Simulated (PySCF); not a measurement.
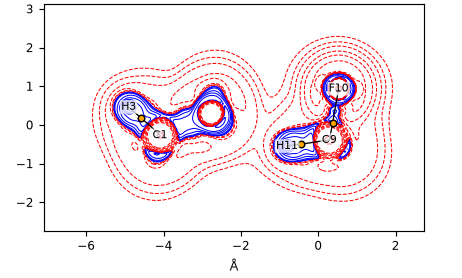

Figure 1: C$_{2}$H$_{7}$F$_{2}$N, SMILES `CN.FCF`. Negative Laplacian of the density (−∇²ρ) in the plane of C1, H3, C9, F10 and H11 (solid blue lines positive, dashed red lines negative, contours at ±0.02 to ±8 a.u.), with bond paths and bond critical points (dots).

Computed with PySCF, BP86/def2-SVPD, geometry: an unrelaxed start of a pair search.

Cartesian coordinates (Å):

```
C1      -2.9720    0.3654    0.0169
N2      -1.6955   -0.3376    0.0058
H3      -3.8105   -0.2402    0.3813
H4      -3.1970    0.6942   -0.9978
H5      -2.8780    1.2447    0.6525
H6      -1.7602   -1.1641   -0.5819
H7      -1.4740   -0.6590    0.9442
F8       2.0391    1.0391    0.2384
C9       1.3737    0.0798   -0.4394
F10      1.5694   -1.0930    0.2031
H11      0.2924    0.3036   -0.4304
H12      1.8091   -0.0019   -1.4465
```

> Sort the bonds in the plane by the sign of ∇²ρ at their critical points.

Concentrated (∇²ρ < 0): C9–H11 (−1.21 a.u.); C1–H3 (−0.98 a.u.); C9–F10 (−0.02 a.u.). At none is it depleted.

> Where along C9–H11 does the critical point lie?

0.75 Å from C9 and 0.36 Å from H11.

Time and hardware: the PySCF run behind this (12 atoms in its input) took 24 s of wall time on one thread of Arm Neoverse V1. The host was shared, so the time is rough.
